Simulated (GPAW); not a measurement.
# AsP: electron bands

Two layers of AsP; a = 3.393 Å in the plane. The bands below were taken from an LDA calculation by GPAW (a plane-wave cutoff of 450 eV). Dots are the computed points. Zero is the top of the valence band.

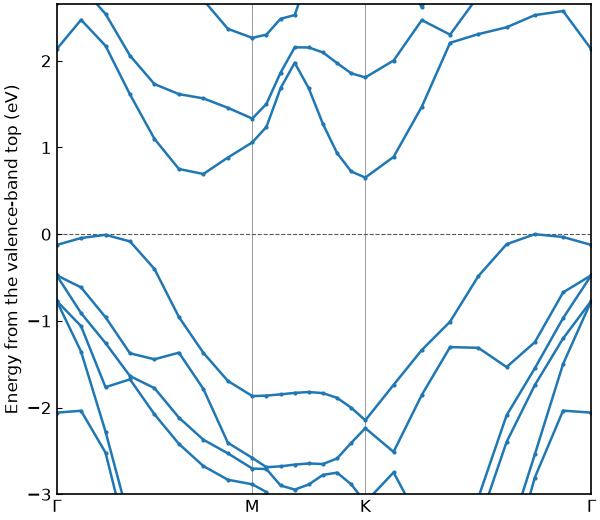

On the lines shown, the highest filled state is between Γ and K (about 25 % of the way from Γ), the lowest empty one at K. The gap between them is 0.65 eV and indirect; the smallest vertical gap is 1.50 eV, between Γ and M (about 50 % of the way from Γ). Another maximum, between Γ and M (about 25 % of the way from Γ), lies only 7 meV lower. Gaps from LDA tend to fall short of measured ones, often by a third or more. The run leaves out spin–orbit coupling, which splits some of these bands by up to a few tenths of an eV.

Measured cost of this study's runs, whether or not they are used above (GPAW, LDA, AsP, 4 atoms, cutoff 450 eV), all on 8 MPI ranks of Arm Neoverse V1, shared host:

| run | k-mesh | wall time |
| --- | --- | --- |
| SCF | 12×12×1 | 28 s |
| bands | – | 9.9 s |

Each time is that of one step. Some steps read the files of earlier runs, which need not all be listed here.
